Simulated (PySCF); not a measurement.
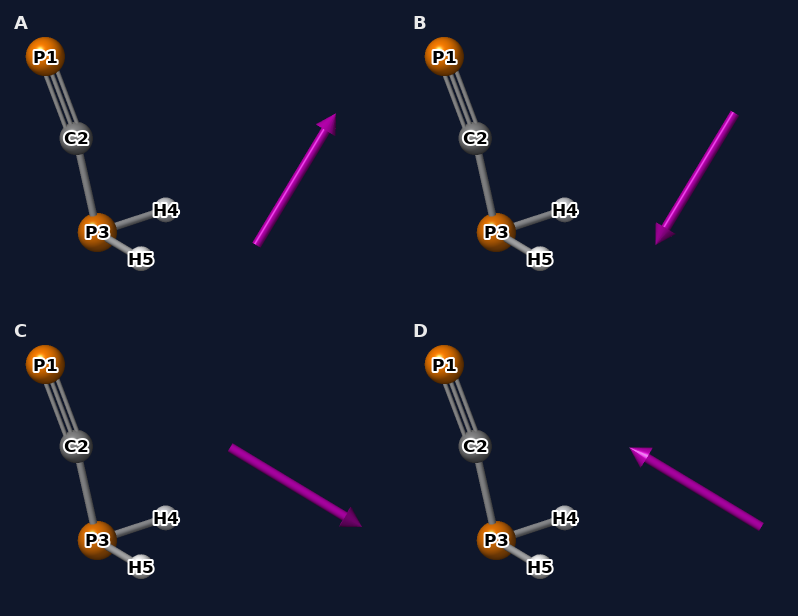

The same molecule four times, each with an arrow. The geometry was computed by an optimisation with GFN2-xTB. No frequency run is at hand to confirm it as a minimum. Method: B3LYP/pcJ-1, gas phase (PySCF 2.14.0).

### Which arrow points along the dipole moment, from the negative to the positive end?

C. The dipole moment is 0.85 D; it points from the side of P1 to the side of H4, H5 (the outermost atoms at the two ends).

The geometry is semi-empirical. Around P such bond lengths and angles can be off by a tenth of an ångström or more and by several degrees, and values that hang on the shape move with them.

Time and hardware: the B3LYP/pcJ-1 indirect spin-spin coupling run behind this (5 atoms in its input) took 14 s of wall time on one thread (processor not recorded).
